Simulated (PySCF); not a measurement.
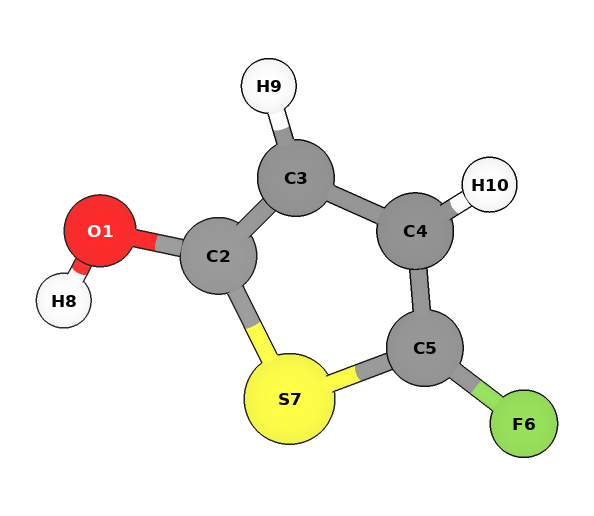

The computed structure is the end point of a GFN2-xTB optimisation. No frequency run is at hand to confirm it as a minimum. Method: B3LYP/pcJ-1 indirect spin-spin coupling, non-relativistic, gas phase (PySCF 2.14.0). Isotopes: 13C, 19F, 1H, 17O, 33S.

Give the spin–spin coupling constants of these pairs, with the number of bonds between them: C5/F6, C4/F6, F6/S7, C2/F6, C3/F6, F6/H10.

| pair | bonds apart | J (Hz) |
| --- | --- | --- |
| C5, F6 | 1 | −367.6 |
| C4, F6 | 2 | 7.1 |
| F6, S7 | 2 | −7.4 |
| C2, F6 | 3 | 4.7 |
| C3, F6 | 3 | −2.1 |
| F6, H10 | 3 | 3.5 |

Density functionals are unreliable for couplings to fluorine, so those rows may be far off.

Run time: the B3LYP/pcJ-1 indirect spin-spin coupling run behind this (10 atoms in its input) took 30 s of wall time on one thread of Arm Neoverse V1, with a peak memory of 0.84 GiB. The host was shared, so the time is rough.
